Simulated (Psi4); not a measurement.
# C3H3N (SMILES [H]/N=C/C#C): TPSS/def2-SVPD

Aim: the vertical electron affinity of C3H3N at TPSS/def2-SVPD, from 2 runs. 

The calculation is run with Psi4 1.11.

1 further run of the same task is left out (set aside as unsound or not needed).

**1. Starting point**

C3H3N has 7 atoms, charge 0, and is taken as a singlet. As SMILES, `[H]/N=C/C#C`. The coordinates come from a PBE0-D4/def2-TZVP relaxation.

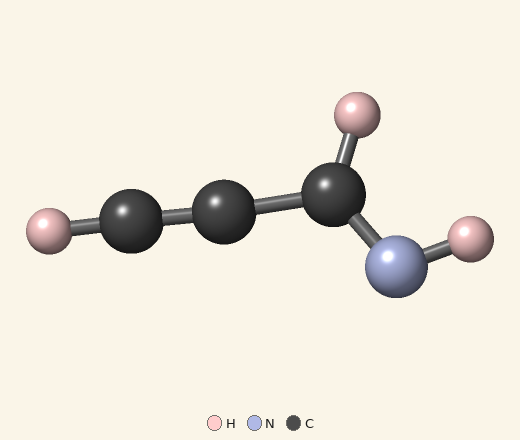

Viewed from a chosen angle; hydrogen pink, nitrogen light blue, carbon dark grey.

**2. Energy and gradient at TPSS/def2-SVPD**

calc.py reads:

```python
import psi4

psi4.set_memory('1600 MB')
psi4.set_num_threads(1)
psi4.set_output_file('output.dat', False)

mol = psi4.geometry("""
H      0.841710    -2.014980     1.203370
N      0.102900    -1.529480     0.695820
C      0.496610    -0.371020     0.360310
C     -0.343680     0.528040    -0.365300
C     -0.996310     1.332180    -0.974190
H      1.491240     0.025700     0.594490
H     -1.592480     2.029580    -1.514510
symmetry c1
""")

psi4.set_options({
    'basis': 'def2-SVPD',
    'puream': True,
    'e_convergence': 1e-09,
    'd_convergence': 1e-08,
    'scf_type': 'pk',
    'dft_radial_points': 99,
    'dft_spherical_points': 590,
})

result, w = psi4.gradient('tpss', return_wfn=True)
psi4.oeprop(w, 'WIBERG_LOWDIN_INDICES', 'MULLIKEN_CHARGES', 'MAYER_INDICES')
print('gradient / Eh bohr^-1')
print(result.np.round(6))
print(f'energy = {w.energy():.10f} Eh')
```

On the command line:

```
$ python calc.py
```

output.dat:

```text
[...]
  Running in c1 symmetry.
[...]
  Nuclear repulsion =   90.453680095321630
[...]
  Multiplicity = 1
[...]
  Nalpha       = 14
  Nbeta        = 14
[...]
    Number of basis functions: 104
[...]
   @RKS iter   1:  -170.38021138397193   -2.42674e-01   7.14796e-03 DIIS/ADIIS
[...]
   @RKS iter  12:  -170.68803513820825   -2.38742e-12   4.66025e-09 DIIS
[...]
  @RKS Final Energy:  -170.68803513820825
   => Energetics <=
    Nuclear Repulsion Energy =             90.4536800953216300
    One-Electron Energy =                -407.8144468268578180
    Two-Electron Energy =                 170.8775971416008304
    DFT Exchange-Correlation Energy =     -24.2048655482729060
    Empirical Dispersion Energy =           0.0000000000000000
    VV10 Nonlocal Energy =                  0.0000000000000000
    Total Energy =                       -170.6880351382082495
[...]
 Multipole Moments:
 ------------------------------------------------------------------------------------
     Multipole            Electronic (a.u.)      Nuclear  (a.u.)        Total (a.u.)
 ------------------------------------------------------------------------------------
 L = 1.  Multiply by 2.5417464519 to convert [e a0] to [Debye]
 Dipole X            :         -0.5633681            1.1142031            0.5508350
 Dipole Y            :          0.2724570            0.2280022            0.5004592
 Dipole Z            :         -0.3451812            0.3547933            0.0096121
 Magnitude           :                                                    0.7442923
[...]
  -Total Gradient:
     Atom            X                  Y                   Z
    ------   -----------------  -----------------  -----------------
       1       -0.004655897449     0.005267344885    -0.004142873276
       2        0.010212884022     0.018292006754    -0.003675301390
       3       -0.002430973801    -0.015604164078     0.005684936828
       4       -0.016947140542     0.020389670819    -0.015599341841
       5        0.016530459260    -0.020829545532     0.015619242471
       6       -0.007075926996    -0.002550107679    -0.001782603779
       7        0.004366132387    -0.004965354970     0.003895816492
[...]
  Mulliken Charges: (a.u.)
   Center  Symbol    Alpha    Beta     Spin     Total
       1     H     0.47309  0.47309  0.00000  0.05382
       2     N     3.63114  3.63114  0.00000 -0.26229
       3     C     2.85880  2.85880  0.00000  0.28241
       4     C     2.30759  2.30759  0.00000  1.38482
       5     C     3.66631  3.66631  0.00000 -1.33262
       6     H     0.55678  0.55678  0.00000 -0.11357
       7     H     0.50629  0.50629  0.00000 -0.01258
   Total alpha = 14.00000, Total beta = 14.00000, Total charge =  0.00000
  Mayer Bond Indices:
[...]
```

The script printed:

```text
gradient / Eh bohr^-1
[[-0.004656  0.005267 -0.004143]
 [ 0.010213  0.018292 -0.003675]
 [-0.002431 -0.015604  0.005685]
 [-0.016947  0.02039  -0.015599]
 [ 0.01653  -0.02083   0.015619]
 [-0.007076 -0.00255  -0.001783]
 [ 0.004366 -0.004965  0.003896]]
energy = -170.6880351382 Eh
```

It took 66 s on 1 thread of Intel Xeon at 2.70GHz, shared host; peak memory 0.69 GiB.

**3. The doublet anion**

input.inp reads:

```
memory 1600 MB

molecule {
  -1 2
  H
  N 1 R2
  C 2 R3 1 A3
  C 3 R4 2 A4 1 D4
  C 4 R5 2 A5 1 D5
  H 3 R6 2 A6 1 D6
  H 5 R7 6 A7 3 D7

  R2 = 1.019391
  R3 = 1.268702
  A3 = 109.9768
  R4 = 1.428603
  A4 = 121.76474
  D4 = 179.99907
  R5 = 1.20138
  A5 = 156.22317
  D5 = 179.99244
  R6 = 1.096137
  A6 = 123.74976
  D6 = -0.00017
  R7 = 1.064768
  A7 = 161.10192
  D7 = -179.99547
  symmetry c1
  no_reorient
  no_com
}

set basis def2-SVPD
set reference uks
set puream true
set e_convergence 1e-09
set d_convergence 1e-08
set scf_type pk
set dft_radial_points 99
set dft_spherical_points 590
set maxiter 100

energy_value, wavefunction = gradient('tpss', return_wfn=True)
```

On the command line:

```
$ psi4 -i input.inp -o input.out -n 1
```

input.out (excerpt; [...] marks lines left out):

```text
[...]
  Running in c1 symmetry.
[...]
  Nuclear repulsion =   90.453671146567757
[...]
  Multiplicity = 2
[...]
  Nalpha       = 15
  Nbeta        = 14
[...]
    Number of basis functions: 104
[...]
   @UKS iter   1:  -170.10653922890890    3.09969e-02   9.34525e-03 DIIS/ADIIS
[...]
   @UKS iter  16:  -170.66429696382366   -2.92744e-12   8.81343e-09 DIIS
[...]
   @S^2 Observed:                7.539861150E-01
[...]
  @UKS Final Energy:  -170.66429696382366
   => Energetics <=
    Nuclear Repulsion Energy =             90.4536711465677570
    One-Electron Energy =                -414.5882859656182973
    Two-Electron Energy =                 177.9572303947206251
    DFT Exchange-Correlation Energy =     -24.4869125394937761
    Empirical Dispersion Energy =           0.0000000000000000
    VV10 Nonlocal Energy =                  0.0000000000000000
    Total Energy =                       -170.6642969638236593
[...]
 Multipole Moments:
 ------------------------------------------------------------------------------------
     Multipole            Electronic (a.u.)      Nuclear  (a.u.)        Total (a.u.)
 ------------------------------------------------------------------------------------
 L = 1.  Multiply by 2.5417464519 to convert [e a0] to [Debye]
 Dipole X            :         -0.0000355            0.0000625            0.0000271
 Dipole Y            :          0.1792322           -0.8078741           -0.6286419
 Dipole Z            :          0.7215649           -0.8755869           -0.1540220
 Magnitude           :                                                    0.6472352
[...]
  -Total Gradient:
     Atom            X                  Y                   Z
    ------   -----------------  -----------------  -----------------
       1        0.000000274618    -0.002522171299     0.007126421291
       2        0.000000223444    -0.102029433502     0.040636716706
       3       -0.000000152032     0.087021670254    -0.064568758694
       4        0.000003489426    -0.016418661813     0.105315037195
       5       -0.000004215471     0.022463942470    -0.088072561042
       6        0.000000363685     0.010289597854     0.005538518518
       7        0.000000017338     0.001195352997    -0.005975045818
[...]
```

It took 2.3 min on 1 thread of Intel Xeon at 2.70GHz, shared host; peak memory 0.69 GiB.

**4. Summary of results**

At TPSS/def2-SVPD:

| quantity | value |
| --- | --- |
| singlet C3H3N: total energy | -170.68804 Eh |
| singlet C3H3N: dipole moment | 1.89 D |
| singlet C3H3N: HOMO energy | -6.68 eV |
| singlet C3H3N: LUMO energy | -2.36 eV |
| singlet C3H3N: HOMO–LUMO gap | 4.32 eV |
| singlet C3H3N: largest force on an atom | 1.586 eV/Å |
| doublet anion: total energy | -170.66430 Eh |
| doublet anion: HOMO energy (highest over α and β) | 3.59 eV |
| doublet anion: LUMO energy (lowest over α and β) | 4.61 eV |
| doublet anion: ⟨S²⟩ | 0.754 |
| doublet anion: largest force on an atom | 5.647 eV/Å |
| vertical electron affinity (to the doublet anion) | -0.646 eV |

The anion lies 0.65 eV (62.3 kJ/mol) above the neutral: the electron isn't bound at this level, and such a value depends on the basis. The largest force (singlet C3H3N) is 1.59 eV/Å: the shape isn't a stationary point for this species at this level. Mulliken charges (singlet C3H3N) run from -1.33 on C5 to +1.38 on C4; in a basis this large or diffuse they mean little. The HOMO (doublet anion) lies at positive energy, 3.59 eV, as semi-local functionals often give for anions; only total energies tell whether the electron is bound.
